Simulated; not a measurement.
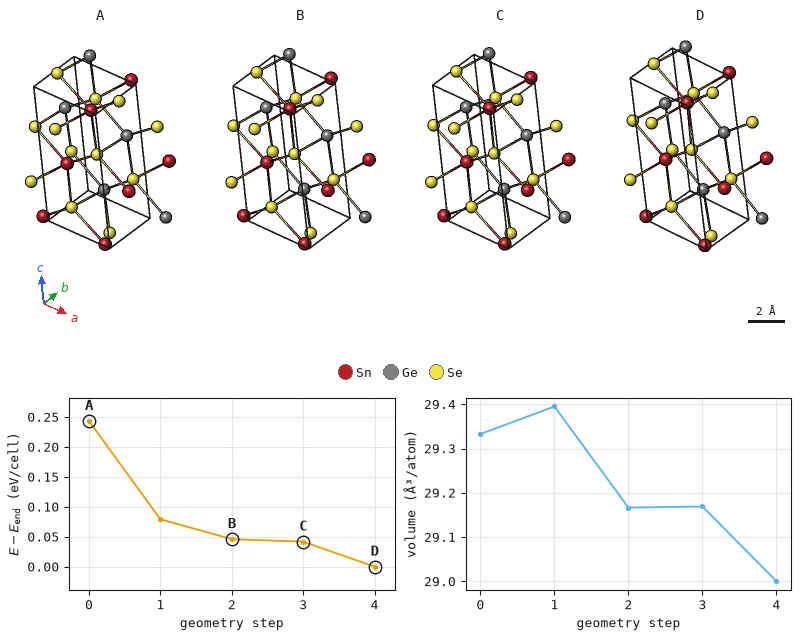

Frames of a relaxation of solid SnGeSe2 (a generated structure, set up in P1) (coarse preliminary run), marked on the history of the run. Style: ball-and-stick. Shown: the cell of the calculation, slightly off an axis.

These are results of DFT PBE, scalar-relativistic, plane waves, PAW, not measurements.

Input file:
```yaml
crystal:
  lattice:
    - [5.0063967435, 0.0015869989, -0.0172133182]
    - [-2.4850074863, -1.4723912748, -5.3422081728]
    - [0.0027487626, 8.7647364572, 0.0172794303]
  atoms:
    - { symbol: Sn, position: [0.6682514918, 0.3527981744, 0.8842985875] }
    - { symbol: Sn, position: [0.1730369557, 0.3458646581, 0.3852200206] }
    - { symbol: Ge, position: [0.9056021763, 0.7964542814, 0.6435669112] }
    - { symbol: Ge, position: [0.4111355924, 0.809868671, 0.1346906996] }
    - { symbol: Se, position: [0.6863082466, 0.3596171892, 0.5557245418] }
    - { symbol: Se, position: [0.1718317076, 0.3436075086, 0.058420183] }
    - { symbol: Se, position: [0.4126533428, 0.8321591607, 0.8069856359] }
    - { symbol: Se, position: [0.9077697865, 0.8328089559, 0.3099565204] }
basis:
  ecutwfc: 420
kpoints:
  mp_grid: { grid: [4, 4, 2] }
hamiltonian:
  xc: pbe
scf:
  occupations: { method: gaussian, width: 0.1 }
  lower_state_search: "off"
output:
  forces: true
  stress: true
  eigenvalues: true
relax:
  adjacent_minimum: "off"
  f_tol: 0.025
  max_steps: 60
  cell: { stress_tol: 0.25 }
```

Run as
```bash
dft run input.yaml --threads 1 --pin off --max-ram 2560MiB --backend cpu --events-out ev --progress --plain --runs-dir out
```

### What happens along the run?

The run was cut off at its time limit before the relaxation converged, so the last structure is only a point on the way. Over 4 geometry steps the energy falls by 0.243 eV per cell of the calculation. The largest force component goes from 1.6 to 0.17 eV/Å. Pressure: 1.04 GPa at the start and −0.40 GPa at the end. The atom that moves furthest relative to the cell is Ge3 (0.20 Å along [−1 3 −2]). By element the largest moves are Ge 0.20 Å, Se 0.18 Å, Sn 0.07 Å. The volume changes by −1.1 %, with a 5.006 → 4.744 Å (−5.2 %), b 6.073 → 5.961 Å (−1.8 %), c 8.765 → 9.196 Å (+4.9 %), α 104.1° → 102.6°, β 90.0° → 94.0°, γ 114.0° → 112.0°. Some distances before and after: Ge3–Se5 2.339 → 2.574 Å, Ge4–Se7 2.908 → 3.057 Å, Sn2–Se6 2.861 → 2.975 Å, Sn1–Se6 2.975 → 2.868 Å. Bond angles that change, for instance: Se5–Sn2–Se6 120.8° → 129.7°, Ge3–Se7–Ge3 121.8° → 113.2°, Se7–Ge3–Se7 121.8° → 113.2°. The space group stays P1 (No. 1). From step 0 to 2: Ge3 moves most (0.14 Å), volume −0.6 %, energy −0.197 eV per cell of the calculation. From step 2 to 3: energy −4.2 meV per cell of the calculation. From step 3 to 4: Se6 moves most (0.09 Å), volume −0.6 %, energy −41.8 meV per cell of the calculation.

Timing: the PBE cell relaxation behind this (8 atoms in its input) was stopped at its time limit after 2.9 min of wall time on one thread of Arm Neoverse V2, with a peak memory of 0.59 GiB. The host was shared, so the time is rough. The program was a development build.
